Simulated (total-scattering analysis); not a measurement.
# S(Q) of liquid Cu

The sample is liquid Cu at 960 K, 800 atoms in a periodic box. The method: classical molecular dynamics, EAM Cu potential (Mishin et al., Phys. Rev. B 63, 224106 (2001)). The density is 8.16 g/cm³. All curves are averages over 8.0 ps. How it was made: 800 atoms placed at random at 7.99 g/cm³, melted at 1830 K for 8 ps, cooled at 100 K/ps. This is an undercooled liquid, since Cu melts at about 1358 K.

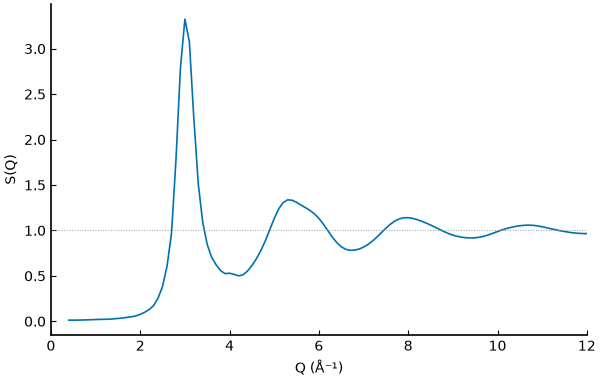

The highest peak, about 3.3, stands at 3.02 Å⁻¹. With a single element every pair has the same weight, so X-rays and neutrons give the same S(Q). The nearest neighbours lie 2.49 Å apart, so the product of peak position and distance is 7.5. Close-packed liquid metals have 7.3 to 7.8. Further peaks follow at 5.3 and 8.0 Å⁻¹, lower and lower as S(Q) settles to 1. Beyond 6 Å⁻¹ the maxima of the curve follow one another every 2.65 Å⁻¹ or so. Such a ripple comes from one sharp distance of about 2π/2.65 = 2.4 Å: the nearest Cu–Cu pairs, 2.49 Å apart.

Unless a measurement is named, the values are calculated.

Cost of the run (LAMMPS, dynamics of 32235 steps in all, Cu, 800 atoms): 41 s of wall time on 1 thread of Intel Xeon Platinum 8488C (Sapphire Rapids), shared host.
